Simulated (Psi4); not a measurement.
# CH4ClSi (charge +1): energy and gradient calculation

System: CH4ClSi, charge +1.
Method: M06-L/def2-SVPD, RKS (Psi4 1.11).

The geometry is that of the parent species in another charge or spin state. The geometry comes from this level: GFN2-xTB.

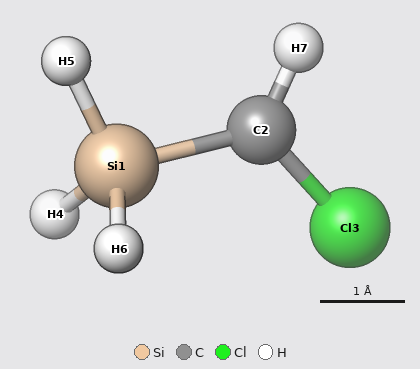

The input geometry (ball-and-stick view, seen at a tilt; atoms are numbered from 1 in the order of the input). Bond lengths as drawn: C–Cl 1.69 Å, C–H 1.08 Å, C–Si 1.86 Å and H–Si 1.46 to 1.47 Å.

### The input (run_ase.py)
```python
import numpy as np
from ase.calculators.psi4 import Psi4
from ase.io import read

atoms = read('ch4clsi.xyz')
calc = Psi4(atoms=atoms, method='m06-l', basis='def2-SVPD', memory='1600MB', num_threads=1, charge=1, multiplicity=1, label='calc', reference='rks')
calc.psi4.set_options({'puream': True, 'e_convergence': 1e-09, 'd_convergence': 1e-08, 'scf_type': 'pk', 'dft_radial_points': 99, 'dft_spherical_points': 590})
atoms.calc = calc

forces = atoms.get_forces()
print(f'energy: {atoms.get_potential_energy():.6f} eV')
print('forces / eV A^-1')
print(np.round(forces, 5))
```

### File ch4clsi.xyz
```
7
CH4ClSi
Si    -0.682180     0.341260    -0.284310
C      0.961750    -0.300430     0.296940
Cl     1.102660    -1.778310     1.107020
H     -1.302230    -0.615500    -1.205790
H     -0.398010     1.610760    -0.949180
H     -1.587970     0.533440     0.853480
H      1.905980     0.208770     0.181860
```

Run on 1 thread of AMD EPYC (Zen 3), 192 GiB of memory available, shared host.

Run as:
```bash
python run_ase.py
```

### Output
```
gradient() will perform analytic gradient computation.

   => Loading Basis Set <=

    Name: DEF2-SVPD
    Role: ORBITAL
    Keyword: BASIS

         ---------------------------------------------------------
                                   SCF
                              RKS Reference
                        1 Threads,   1525 MiB Core
         ---------------------------------------------------------

  ==> Geometry <==

    Molecular point group: c1
    Full point group: C1

    Geometry (in Angstrom), charge = 1, multiplicity = 1:

       Center              X                  Y                   Z               Mass
    ------------   -----------------  -----------------  -----------------  -----------------
         SI          -1.057243367829     1.031234219818    -0.704583685064    27.976926534650
         C            0.586686632171     0.389544219818    -0.123333685064    12.000000000000
         CL           0.727596632171    -1.088335780182     0.686746314936    34.968852682000
         H           -1.677293367829     0.074474219818    -1.626063685064     1.007825032230
         H           -0.773073367829     2.300734219818    -1.369453685064     1.007825032230
         H           -1.963033367829     1.223414219818     0.433206314936     1.007825032230
         H            1.530916632171     0.898744219818    -0.238413685064     1.007825032230

  Running in c1 symmetry.

  Rotational constants: A =      1.02794  B =      0.10151  C =      0.09536 [cm^-1]
  Rotational constants: A =  30816.75490  B =   3043.32078  C =   2858.89034 [MHz]
  Nuclear repulsion =  133.093511033195625

  Charge       = 1
  Multiplicity = 1
  Electrons    = 40
  Nalpha       = 20
  Nbeta        = 20

  ==> Algorithm <==

  SCF Algorithm Type is PK.
  DIIS enabled.
  MOM disabled.
  Fractional occupation disabled.
  Guess Type is SAD.
  Energy threshold   = 1.00e-09
  Density threshold  = 1.00e-08
  Integral threshold = 1.00e-12

  ==> Primary Basis <==

  Basis Set: DEF2-SVPD
    Blend: DEF2-SVPD
    Number of shells: 45
    Number of basis functions: 103
    Number of Cartesian functions: 109
    Spherical Harmonics?: true
    Max angular momentum: 2

  ==> DFT Potential <==

   => LibXC <=

    Version 7.1.2

   => Composite Functional: M06-L <=

    M06-L Meta-GGA XC Functional

    Deriv               =              1
    GGA                 =           TRUE
    Meta                =           TRUE

    Exchange Hybrid     =          FALSE
    MP2 Hybrid          =          FALSE

   => Exchange Functionals <=

    1.0000   XC_MGGA_X_M06_L

   => Correlation Functionals <=

    1.0000   XC_MGGA_C_M06_L

   => LibXC Density Thresholds  <==

    XC_MGGA_C_M06_L:  1.00E-12
    XC_MGGA_X_M06_L:  1.00E-15

   => Molecular Quadrature <=

    Radial Scheme          =       TREUTLER
    Pruning Scheme         =           NONE
    Nuclear Scheme         =       TREUTLER

    Blocking Scheme        =         OCTREE
    BS radius alpha        =              1
    Pruning alpha          =              1
    Radial Points          =             99
    Spherical Points       =            590
    Total Points           =         391259
    Total Blocks           =           2809
    Max Points             =            256
    Max Functions          =            102
    Weights Tolerance      =       1.00E-15

  ==> Integral Setup <==

  Using in-core PK algorithm.
   Calculation information:
      Number of atoms:                   7
      Number of AO shells:              45
      Number of primitives:             79
      Number of atomic orbitals:       109
      Number of basis functions:       103

      Integral cutoff                 1.00e-12
      Number of threads:                 1

  Performing in-core PK
  Using 28692092 doubles for integral storage.
  We computed 510758 shell quartets total.
  Whereas there are 536130 unique shell quartets.

  ==> DiskJK: Disk-Based J/K Matrices <==

    J tasked:                  Yes
    K tasked:                   No
    wK tasked:                  No
    Memory [MiB]:              858
    Schwarz Cutoff:          1E-12

  Cached 10.0% of DFT collocation blocks in 0.251 [GiB].

  Minimum eigenvalue in the overlap matrix is 3.9714461563E-04.
  Reciprocal condition number of the overlap matrix is 5.0260585593E-05.
    Using symmetric orthogonalization.

  ==> Pre-Iterations <==

  SCF Guess: Superposition of Atomic Densities via on-the-fly atomic UHF (no occupation information).

   -------------------------
    Irrep   Nso     Nmo
   -------------------------
     A        103     103
   -------------------------
    Total     103     103
   -------------------------

  ==> Iterations <==

                        Total Energy        Delta E     RMS |[F,P]|

   @RKS iter SAD:  -789.59449407804993   -7.89594e+02   0.00000e+00
   @RKS iter   1:  -789.44494149504442    1.49553e-01   4.08190e-03 ADIIS/DIIS
   @RKS iter   2:  -789.22232929632059    2.22612e-01   6.91573e-03 ADIIS/DIIS
   @RKS iter   3:  -789.55355410452512   -3.31225e-01   9.56413e-04 ADIIS/DIIS
   @RKS iter   4:  -789.55799565595487   -4.44155e-03   8.29215e-04 ADIIS/DIIS
   @RKS iter   5:  -789.56476195434095   -6.76630e-03   7.22512e-05 DIIS
   @RKS iter   6:  -789.56480351533560   -4.15610e-05   1.86088e-05 DIIS
   @RKS iter   7:  -789.56480604238811   -2.52705e-06   7.01267e-06 DIIS
   @RKS iter   8:  -789.56480638494793   -3.42560e-07   1.35656e-06 DIIS
   @RKS iter   9:  -789.56480639849656   -1.35486e-08   2.73901e-07 DIIS
   @RKS iter  10:  -789.56480639904510   -5.48539e-10   7.82516e-08 DIIS
   @RKS iter  11:  -789.56480639908818   -4.30873e-11   1.54226e-08 DIIS
   @RKS iter  12:  -789.56480639909330   -5.11591e-12   6.25410e-09 DIIS
  Energy and wave function converged.

  ==> Post-Iterations <==

   Electrons on quadrature grid:
      Ntotal   =   39.9999999280 ; deviation = -7.203e-08

    Orbital Energies [Eh]
    ---------------------

    Doubly Occupied:

       1A   -101.454044     2A    -66.032798     3A    -10.437119
       4A     -9.716203     5A     -7.428937     6A     -7.422816
       7A     -7.415748     8A     -5.472085     9A     -3.784740
      10A     -3.781575    11A     -3.780842    12A     -1.117278
      13A     -0.879542    14A     -0.736694    15A     -0.690852
      16A     -0.614827    17A     -0.613422    18A     -0.536030
      19A     -0.531229    20A     -0.521558

    Virtual:

      21A     -0.426206    22A     -0.238465    23A     -0.185571
      24A     -0.149930    25A     -0.139301    26A     -0.129929
      27A     -0.119165    28A     -0.097134    29A     -0.084503
      30A     -0.072058    31A     -0.064459    32A     -0.051548
      33A     -0.039870    34A     -0.026090    35A     -0.018443
      36A      0.001457    37A      0.019528    38A      0.021527
      39A      0.037188    40A      0.055379    41A      0.067551
      42A      0.073001    43A      0.092164    44A      0.104539
      45A      0.105618    46A      0.122831    47A      0.136945
      48A      0.150424    49A      0.158808    50A      0.164786
      51A      0.185461    52A      0.187991    53A      0.200721
      54A      0.207405    55A      0.234241    56A      0.254252
      57A      0.264581    58A      0.280743    59A      0.313848
      60A      0.314678    61A      0.361923    62A      0.435186
      63A      0.448583    64A      0.485812    65A      0.489092
      66A      0.550639    67A      0.552691    68A      0.583601
      69A      0.594154    70A      0.595388    71A      0.604320
      72A      0.653989    73A      0.676433    74A      0.679455
      75A      0.713439    76A      0.715934    77A      0.755047
      78A      0.783232    79A      0.819426    80A      0.844822
      81A      0.859977    82A      0.889301    83A      0.944006
      84A      1.037142    85A      1.187435    86A      1.230068
      87A      1.322789    88A      1.413187    89A      1.478697
      90A      1.520454    91A      1.601236    92A      1.622637
      93A      1.629365    94A      1.683716    95A      1.731639
      96A      1.777655    97A      1.890235    98A      1.933208
      99A      2.034117   100A      2.128269   101A      2.161792
     102A      2.202385   103A      2.636772

    Final Occupation by Irrep:
              A
    DOCC [    20 ]
    NA   [    20 ]
    NB   [    20 ]

  @RKS Final Energy:  -789.56480639909330

   => Energetics <=

    Nuclear Repulsion Energy =            133.0935110331956253
    One-Electron Energy =               -1344.1176095439877827
    Two-Electron Energy =                 477.1854697386039561
    DFT Exchange-Correlation Energy =     -55.7261776269051907
    Empirical Dispersion Energy =           0.0000000000000000
    VV10 Nonlocal Energy =                  0.0000000000000000
    Total Energy =                       -789.5648063990932997

Computation Completed

Properties will be evaluated at   0.000000,   0.000000,   0.000000 [a0]

Properties computed using the SCF density matrix

 Multipole Moments:

 ------------------------------------------------------------------------------------
     Multipole            Electronic (a.u.)      Nuclear  (a.u.)        Total (a.u.)
 ------------------------------------------------------------------------------------

 L = 1.  Multiply by 2.5417464519 to convert [e a0] to [Debye]
 Dipole X            :          3.5388873           -3.3913556            0.1475317
 Dipole Y            :         -4.6904480            5.2349250            0.5444770
 Dipole Z            :          3.0126152           -3.2696251           -0.2570098
 Magnitude           :                                                    0.6198991

 ------------------------------------------------------------------------------------

	total time  =         60 seconds =       1.00 minutes

         ------------------------------------------------------------
                                   SCF GRAD
         ------------------------------------------------------------

  ==> Geometry <==

    Molecular point group: c1
    Full point group: C1

    Geometry (in Angstrom), charge = 1, multiplicity = 1:

       Center              X                  Y                   Z               Mass
    ------------   -----------------  -----------------  -----------------  -----------------
         SI          -1.057243367829     1.031234219818    -0.704583685064    27.976926534650
         C            0.586686632171     0.389544219818    -0.123333685064    12.000000000000
         CL           0.727596632171    -1.088335780182     0.686746314936    34.968852682000
         H           -1.677293367829     0.074474219818    -1.626063685064     1.007825032230
         H           -0.773073367829     2.300734219818    -1.369453685064     1.007825032230
         H           -1.963033367829     1.223414219818     0.433206314936     1.007825032230
         H            1.530916632171     0.898744219818    -0.238413685064     1.007825032230

  Nuclear repulsion =  133.093511033195625

  ==> Basis Set <==

  Basis Set: DEF2-SVPD
    Blend: DEF2-SVPD
    Number of shells: 45
    Number of basis functions: 103
    Number of Cartesian functions: 109
    Spherical Harmonics?: true
    Max angular momentum: 2

  ==> DirectJKGrad: Integral-Direct SCF Gradients <==

    Gradient:                    1
    J tasked:                  Yes
    K tasked:                   No
    wK tasked:                  No
    Integrals threads:           1
    Schwarz Cutoff:          1E-12

  ==> DFT Potential <==

   => LibXC <=

    Version 7.1.2

   => Composite Functional: M06-L <=

    M06-L Meta-GGA XC Functional

    Deriv               =              1
    GGA                 =           TRUE
    Meta                =           TRUE

    Exchange Hybrid     =          FALSE
    MP2 Hybrid          =          FALSE

   => Exchange Functionals <=

    1.0000   XC_MGGA_X_M06_L

   => Correlation Functionals <=

    1.0000   XC_MGGA_C_M06_L

   => LibXC Density Thresholds  <==

    XC_MGGA_C_M06_L:  1.00E-12
    XC_MGGA_X_M06_L:  1.00E-15

   => Molecular Quadrature <=

    Radial Scheme          =       TREUTLER
    Pruning Scheme         =           NONE
    Nuclear Scheme         =       TREUTLER

    Blocking Scheme        =         OCTREE
    BS radius alpha        =              1
    Pruning alpha          =              1
    Radial Points          =             99
    Spherical Points       =            590
    Total Points           =         391259
    Total Blocks           =           2809
    Max Points             =            256
    Max Functions          =            102
    Weights Tolerance      =       1.00E-15

  -Total Gradient:
     Atom            X                  Y                   Z
    ------   -----------------  -----------------  -----------------
       1        0.020864141835    -0.020514640279     0.015238473363
       2        0.001675735984     0.048603846912    -0.027394620691
       3        0.000255354473    -0.030800114211     0.016916908604
       4       -0.002333675880     0.011057411938     0.003379228105
       5       -0.004249606786    -0.004753235554     0.002026941862
       6       -0.000699234226     0.002861157802    -0.011664394796
       7       -0.015425096363    -0.006527620881     0.001576092529

	total time  =         11 seconds =       0.18 minutes
```

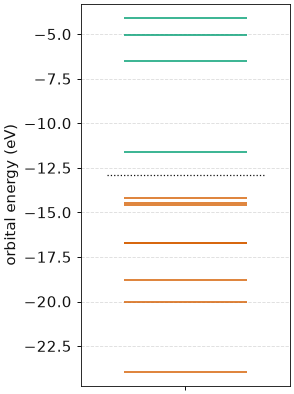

Orbital energies near the frontier; the dotted line parts filled from empty levels, and levels within 0.02 eV of each other stand side by side. Highest filled −14.19 eV, lowest empty −11.60 eV, 2.59 eV apart.

### Key numbers

| quantity | value |
| --- | --- |
| outcome | converged |
| total energy | −789.564806 hartree |
| basis functions | 103 |
| largest force | 2.870 eV/Å |
| HOMO | −14.19 eV |
| LUMO | −11.60 eV |
| wall time | 74 s |
| peak memory | 0.71 GiB |
